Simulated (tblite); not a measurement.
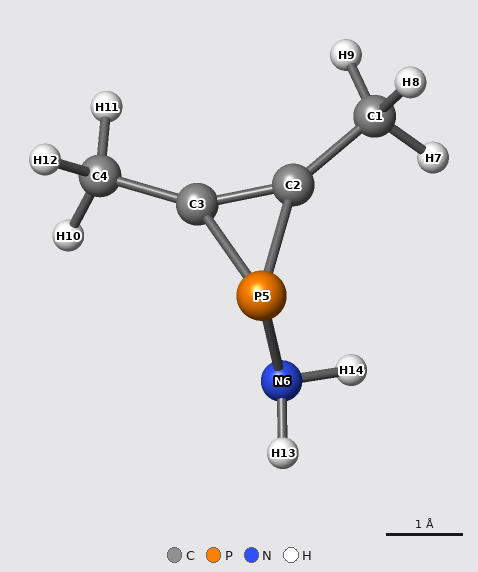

Starting structure of C4H8NP. Style: ball-and-stick. Shown face on.

Computed with tblite, GFN2-xTB geometry optimisation, gas phase.

```xyz
14

C     1.9811   -0.3931    0.2786
C     0.6724   -0.0841   -0.2867
C    -0.5680   -0.4409   -0.3494
C    -1.5933   -1.3641    0.0562
P    -0.2471    1.0200   -1.3163
N    -0.6849    2.1366   -0.1272
H     2.3375    0.4433    0.8881
H     2.7103   -0.5702   -0.5086
H     1.9362   -1.2849    0.9142
H    -2.4023   -0.8607    0.6040
H    -1.1797   -2.1341    0.7310
H    -2.0329   -1.8875   -0.7959
H    -1.0612    2.9888   -0.5311
H     0.1312    2.4305    0.4208
```

> Where does the relaxation end?

The largest move after the best rigid fit is that of H14, 0.77 Å. By element the largest moves are H 0.77 Å, N 0.20 Å, C 0.13 Å, P 0.10 Å. Some distances before and after: C2–P5 1.768 → 1.839 Å, C3–P5 1.781 → 1.840 Å, P5–N6 1.689 → 1.742 Å, C3–C4 1.438 → 1.470 Å. Bond angles that change, for instance: C3–P5–N6 96.5° → 99.8°, H10–C4–H11 106.9° → 109.1°. Among other motions, torsion angles change about P5–N6 by about 45°. Over 92 geometry steps the energy falls by 5.28 kcal/mol.

Final geometry:

```xyz
14

C     2.0449   -0.4937    0.3244
C     0.7252   -0.1460   -0.2240
C    -0.5439   -0.4562   -0.3208
C    -1.6217   -1.3853    0.0501
P    -0.1668    1.0723   -1.2742
N    -0.5523    2.2740   -0.0738
H     2.4033    0.3078    0.9702
H     2.7657   -0.6215   -0.4832
H     1.9846   -1.4161    0.9016
H    -2.4036   -0.8502    0.5887
H    -1.2345   -2.1834    0.6832
H    -2.0675   -1.8208   -0.8441
H    -1.4616    2.6906   -0.2486
H     0.1275    3.0279   -0.0719
```

The end point in the same view:

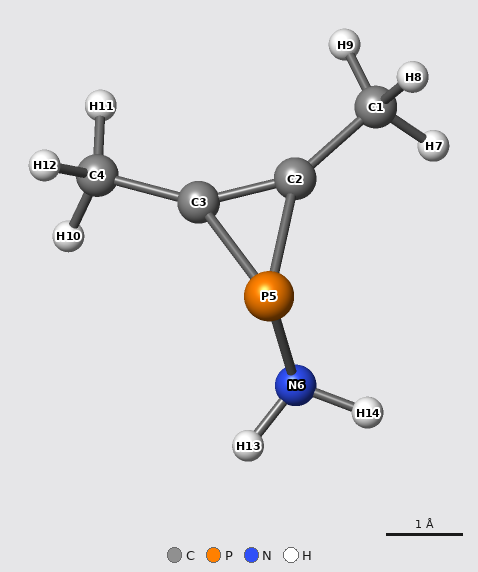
